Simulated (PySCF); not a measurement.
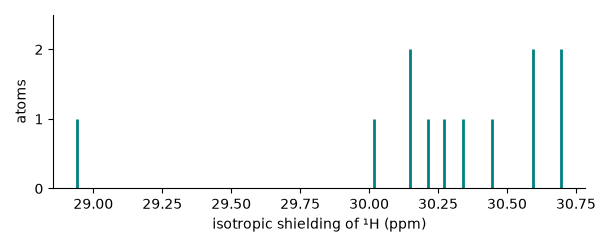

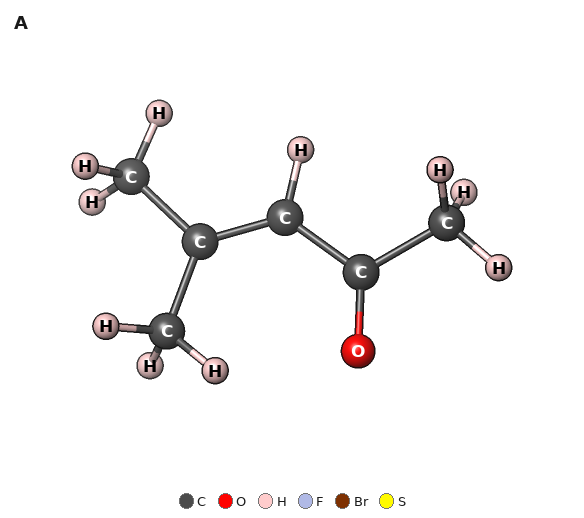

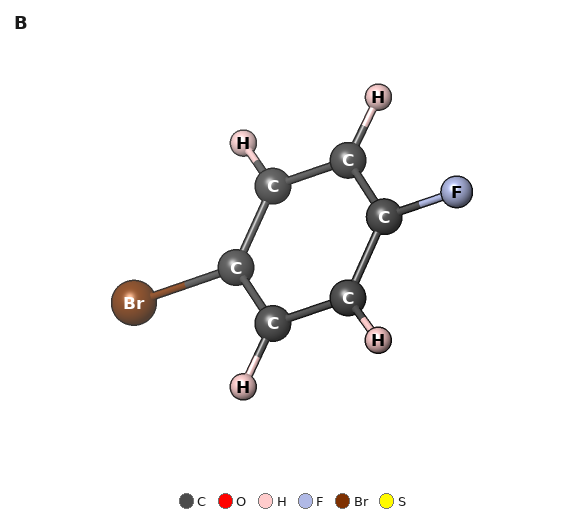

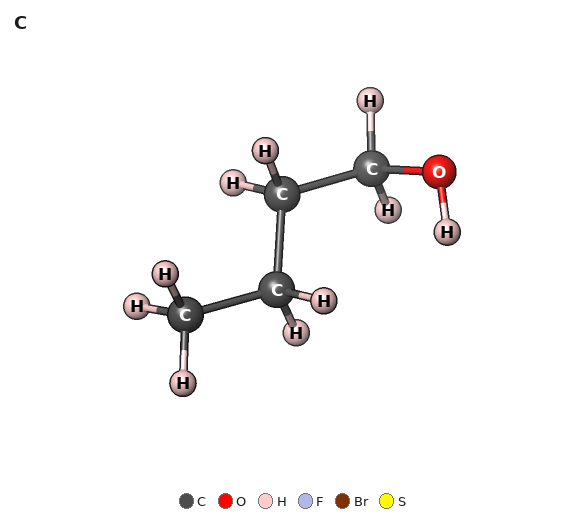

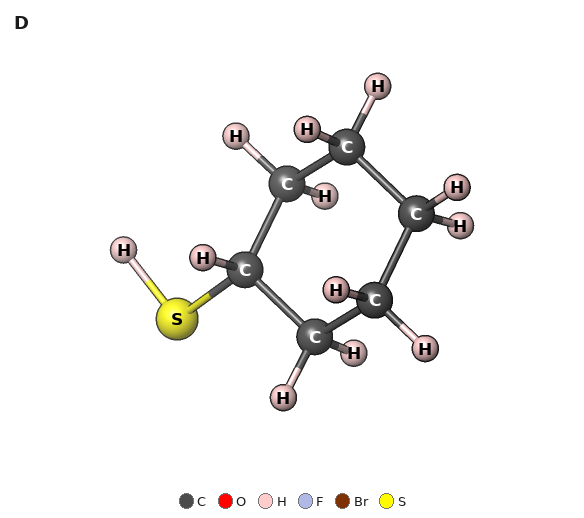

The sticks are computed shieldings of one of the molecules, for one fixed geometry (PBE0-D3(BJ)/def2-TZVP) without averaging over rotations. Low shielding means a high chemical shift. Method: GIAO WP04/pcSseg-2 NMR shielding, non-relativistic, IEF-PCM chloroform (PySCF 2.14.0).

**Match the spectrum to a structure.**

D, `SC1CCCCC1`. Its 12 H atoms give lines at 28.94, 30.02, 30.15 (2 atoms), 30.21, 30.27, 30.34, 30.45, 30.60 (2 atoms), 30.70 (2 atoms) ppm.

Run times: 4 timed runs behind this (WP04/pcSseg-2 NMR shielding; inputs of 12 to 19 atoms) needed 68 s to 4.5 min of wall time each, on 2 threads of Intel Xeon at 2.5 GHz or Intel Xeon at 2.7 GHz. The hosts were shared with other jobs, which can slow a run.
